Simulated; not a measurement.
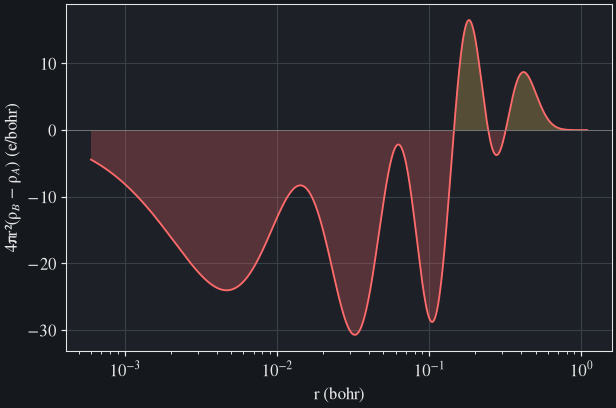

Two nuclei with the same 36 electrons, [Kr], were computed: Po⁴⁸⁺; U⁵⁶⁺. All numbers are computed, not measured: scalar-relativistic Kohn-Sham, r2SCAN, spin-unpolarised, spherical densities, finite nucleus (the in-house radial solver).

The plot shows the radial density of run B less that of run A; on the logarithmic r axis, areas aren't charges.

Q: Assign A and B and describe the change of the density.

Answer: A is U⁵⁶⁺; B is Po⁴⁸⁺. B holds 2.6 electrons more than A where the difference is positive (most at r = 0.18 bohr) and 2.6 electrons fewer where it is negative (most at r = 0.032 bohr), with no net change. The larger nuclear charge draws every shell in.

Timing: of two timed runs behind this, the shorter took 0.1 s of wall time and the longer 0.11 s, on one thread (processor not recorded).
